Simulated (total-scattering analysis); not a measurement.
# The fcc solid solution Ni₀.₅₆Cu₀.₄₄ on heating

500 atoms of the fcc solid solution Ni₀.₅₆Cu₀.₄₄ were heated step by step at zero pressure. The method: classical molecular dynamics, EAM Cu-Ni potential (Onat and Durukanoglu, J. Phys.: Condens. Matter 26, 035404 (2014)). Each point is an average over 5.2 ps; the energy holds the mean potential energy and 3/2 kT of motion.

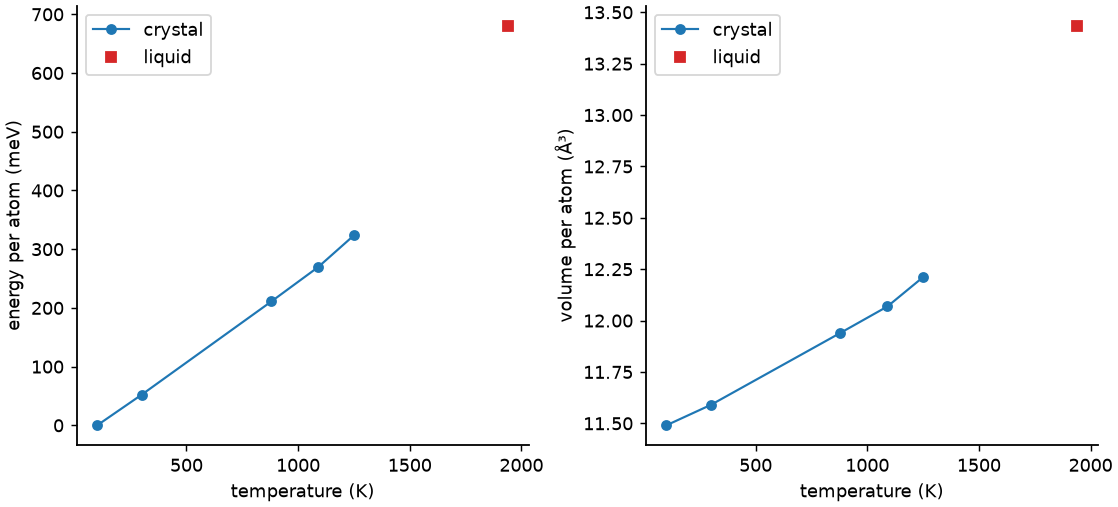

In the crystal the energy rises in a line that grows steeper with temperature. Up to 880 K its slope is 3.15 k per atom (k is Boltzmann's constant). Classical mechanics gives 3 k for atoms on harmonic springs, half in motion and half in the springs: the rule of Dulong and Petit. The small difference comes from forces that aren't quite harmonic. Quantum effects, which this run leaves out, would lower it at low temperature. The volume per atom grows with it. A straight line up to 880 K means a linear expansion coefficient of 17 × 10⁻⁶ per K (a third of the relative slope of the volume). That is this potential's value, not a measured one. The crystal still holds at 1250 K, and the run at 1940 K is liquid. The melting point can't be read off from that: a small perfect crystal without a surface overheats, so it may even lie below 1250 K.

```
T (K)    state  energy from the first point (meV/atom)  volume (Å³/atom)
  100  crystal                                     0.0            11.490
  300  crystal                                    52.4            11.590
  880  crystal                                   210.9            11.940
 1090  crystal                                   269.6            12.069
 1250  crystal                                   323.5            12.212
 1940   liquid                                   680.8            13.435
```

Unless a measurement is named, the values are calculated.

The run (LAMMPS, dynamics of 29500 steps in all, Cu109Ni141, 500 atoms) took 21 s on 1 thread of AMD EPYC 9R45 (Zen 5), shared host.
